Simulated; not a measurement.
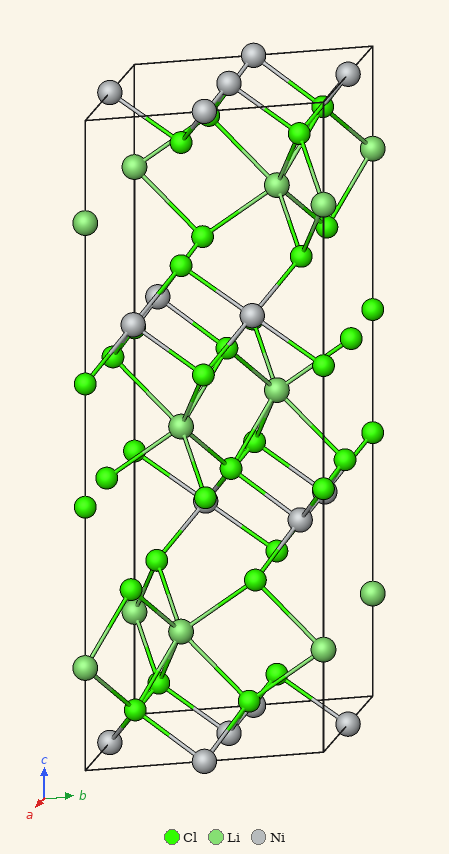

The image is a ball-and-stick drawing of a crystal, viewed slightly off an axis. The frame is the conventional unit cell; atoms at its boundary are shown with their periodic copies. Cell: a = 7.13 Å, b = 7.13 Å, c = 18.91 Å, α = 90.00°, β = 90.00°, γ = 120.00°.

Where the cell comes from: a generated cell, made by putting these elements into a known structure type (the compound may or may not exist in this form). No relaxation was applied. A calculation with the program used it as input.

Summary of the structure:

Its composition is Li2Ni3Cl8. The structure has R-3m (No. 166) symmetry and a rhombohedral (trigonal R) lattice. Counting shared atoms by their share gives 6 Li, 9 Ni, 24 Cl, or 39 atoms. Each Li atom is coordinated by six Cl in a trigonal prismatic arrangement at about 2.7 to 2.8 Å. About every Ni there are six Cl in an octahedral arrangement at about 2.4 Å. Cl takes two kinds of site: 18h with two Li and two Ni (about 2.7 to 2.8 Å to Li, 2.4 Å to Ni); 6c with three Ni in a trigonal pyramidal arrangement at about 2.5 Å. With all bonds counted the structure is a three-dimensional framework. Leaving out the bonds to Li, what remains is Ni3Cl8 layers parallel to (001).

The numbers come from DFT, PAW plane waves, PBE, using a basis cut at 420 eV, k-points about 0.27 Å⁻¹ apart, Methfessel-Paxton smearing of 0.073 eV, collinear spins.

Which atoms carry magnetic moments in this run, and how do they order?

The state reached is ferromagnetic. Sizes: Ni 1.5 μB; net moment 6.0 μB in the run's cell of 13 atoms.

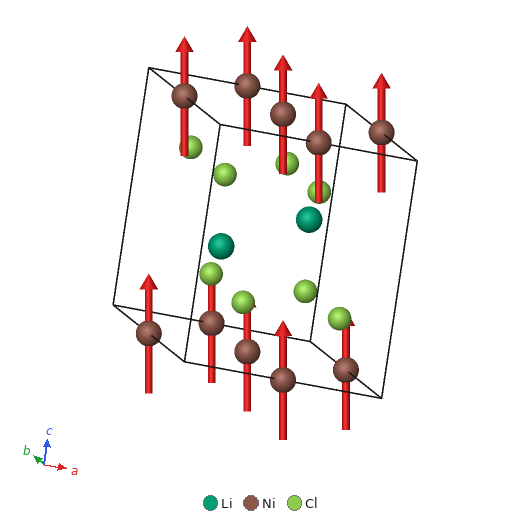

Site moments above 0.25 μB as arrows, small induced ones on non-metal atoms left out (red along the largest or up, blue against, purple across). The run's cell of 13 atoms is drawn, so axes and origin can differ from the first picture.

Classify it as metallic or gapped, with the value.

A semiconductor at this level, with a gap of 1.16 eV on the k-mesh.

What does a Bader analysis give?

Li +0.92 e; Ni +1.00 e; Cl -0.64 to -0.51 e.

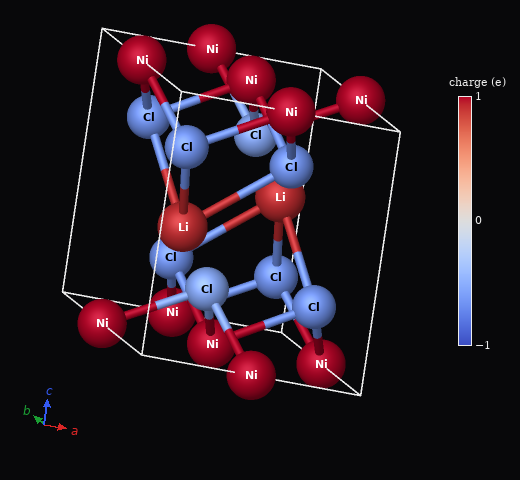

The atoms coloured by those charges. The run's cell of 13 atoms is drawn, so axes and origin can differ from the first picture.

Has the structure come to rest?

No. The largest force is 0.55 eV/Å, on Cl. The pressure is -2.4 GPa, so the cell would contract.

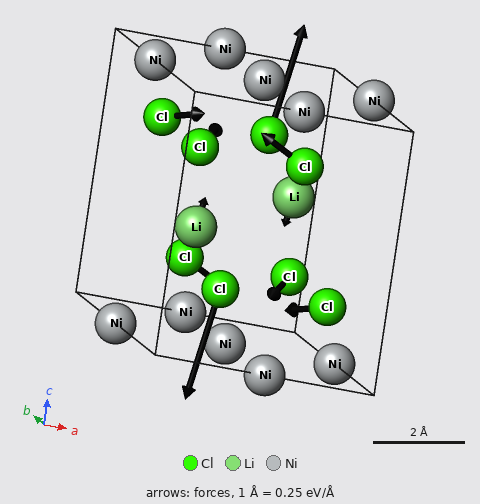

The forces as arrows. The run's cell of 13 atoms is drawn, so axes and origin can differ from the first picture.
